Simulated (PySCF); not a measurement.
# C3H2N2 (malononitrile) at SVWN5/cc-pVDZ

Aim: the energy change on altering one bond length of C3H2N2 (malononitrile) at SVWN5/cc-pVDZ, from 2 runs. The job is set up through a Python script.

The calculation is run with PySCF 2.14.0.

1 further run of the same task is left out (set aside as unsound or not needed).

## (1) The structure to begin with

The species is C3H2N2 (7 atoms), meant as a singlet with charge 0. As SMILES, `N#CCC#N`. The shape is that of a GFN2-xTB optimisation.

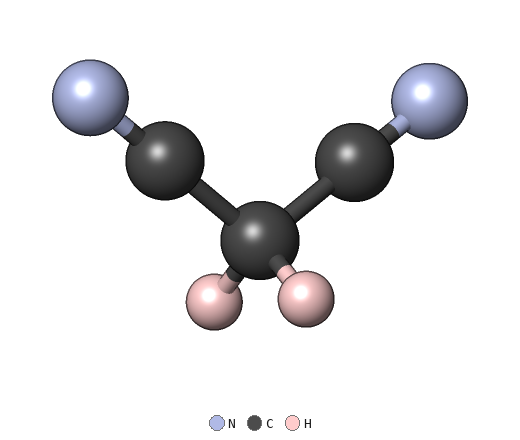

Viewed from a chosen angle; nitrogen light blue, carbon dark grey, hydrogen pink.

## (2) The energy at SVWN5/cc-pVDZ

input.py

```python
# malononitrile
from pyscf import gto, dft

mol = gto.Mole()
mol.atom = '''
N   -0.543100  -2.201470   0.601780
C   -0.382360  -1.080850   0.460540
C   -0.174340   0.341150   0.289800
C    0.632360   0.585650  -0.886820
N    1.271200   0.775510  -1.812860
H    0.339450   0.740330   1.171430
H   -1.143210   0.839670   0.176120
'''
mol.basis = 'cc-pvdz'
mol.max_memory = 1860
mol.spin = 0
mol.verbose = 3
mol.build()

mf = dft.RKS(mol)
mf.xc = 'svwn'
mf.grids.level = 5
mf.conv_tol = 1e-10
mf.kernel()
if not mf.converged:
    mf = mf.newton().run(mf.mo_coeff, mf.mo_occ)

e_tot = mf.e_tot
print('E(%s) = %.9f' % ('SVWN5', e_tot))
```

Launch:

```console
$ OMP_NUM_THREADS=1 python input.py
```

What it wrote:

```text
converged SCF energy = -223.032071725706
E(SVWN5) = -223.032071726
```

Wall time 9.6 s (1 thread of Arm Neoverse V2, shared host); peak memory 0.26 GiB.

## (3) The distorted shape

input.py

```python
from pyscf import gto, dft

mol = gto.M(
    atom='''
N   -0.946446  -2.323719   1.190085
C   -0.785706  -1.203099   1.048845
C   -0.577686   0.218901   0.878105
C    0.632360   0.585650  -0.886820
N    1.271200   0.775510  -1.812860
H   -0.063896   0.618081   1.759735
H   -1.546556   0.717421   0.764425
''',
    verbose=3,
    max_memory=1860,
    basis='cc-pvdz',
)

mf = dft.RKS(mol)
mf.xc = 'svwn'
mf.grids.level = 5
mf.conv_tol = 1e-10
mf.kernel()
if not mf.converged:
    mf = mf.newton().run(mf.mo_coeff, mf.mo_occ)

etot = mf.e_tot
print(f'total energy: {etot:.8f} hartree')
```

Launch:

```console
$ OMP_NUM_THREADS=1 python input.py
```

What it wrote:

```text
converged SCF energy = -222.928473569055
total energy: -222.92847357 hartree
```

Wall time 12 s (1 thread of Arm Neoverse V2, shared host); peak memory 0.26 GiB.

## (4) Outcome

Level: SVWN5/cc-pVDZ.

| quantity | value |
| --- | --- |
| first shape: total energy | -223.03207 Eh |
| first shape: dipole moment | 3.76 D |
| first shape: HOMO energy | -8.66 eV |
| first shape: LUMO energy | -1.41 eV |
| first shape: HOMO–LUMO gap | 7.25 eV |
| distorted shape: total energy | -222.92847 Eh |
| distorted shape: dipole moment | 4.02 D |
| distorted shape: HOMO energy | -8.59 eV |
| distorted shape: LUMO energy | -4.87 eV |
| distorted shape: HOMO–LUMO gap | 3.72 eV |
| energy change with the C3–C4 bond stretched from 1.447 to 2.171 Å | 2.819 eV |

With the C3–C4 bond stretched from 1.447 to 2.171 Å the energy rises by 2.82 eV (65 kcal/mol). The first shape isn't relaxed at this level, so the change isn't measured from a minimum. A restricted reference can't describe the breaking bond well at this length. Mulliken charges (first shape) run from -0.12 on C4 to +0.16 on H6.
